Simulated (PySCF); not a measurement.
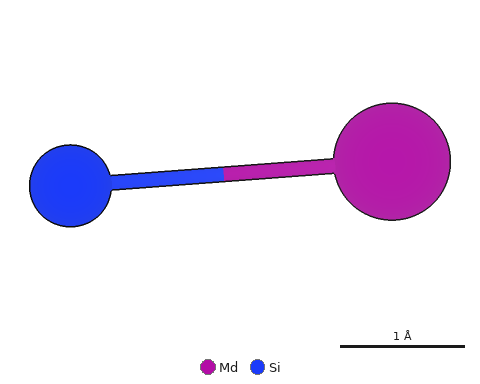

A diatomic species, drawn at its SCS-MP2/jorge-TZP-DKH (ROHF) bond length. The species is neutral and a spin quartet. Singly occupied orbitals: π↑↑ δ↑. Program: PySCF 2.14.0; spin-free X2C-1e, Gaussian nucleus.

Give the equilibrium distance, the harmonic wavenumber and the dissociation energy to ground-configuration atoms with HF/jorge-TZP-DKH (ROHF); MP2/jorge-TZP-DKH (ROHF); PBE/jorge-TZP-DKH (UKS); PBE0/jorge-TZP-DKH (UKS); SCS-MP2/jorge-TZP-DKH (ROHF); TPSS/jorge-TZP-DKH (UKS); r2SCAN/jorge-TZP-DKH (UKS).

The species is MdSi.

```
                       level  r_e (Å)  ω_e (cm⁻¹)  D_e (eV)
     HF/jorge-TZP-DKH (ROHF)    2.785         245      1.97
    MP2/jorge-TZP-DKH (ROHF)    2.607         277      2.94
     PBE/jorge-TZP-DKH (UKS)    2.603         284      3.20
    PBE0/jorge-TZP-DKH (UKS)    2.639         276      2.97
SCS-MP2/jorge-TZP-DKH (ROHF)    2.643         273      2.79
    TPSS/jorge-TZP-DKH (UKS)    2.603         286      3.30
  r2SCAN/jorge-TZP-DKH (UKS)    2.604         286      3.28
```
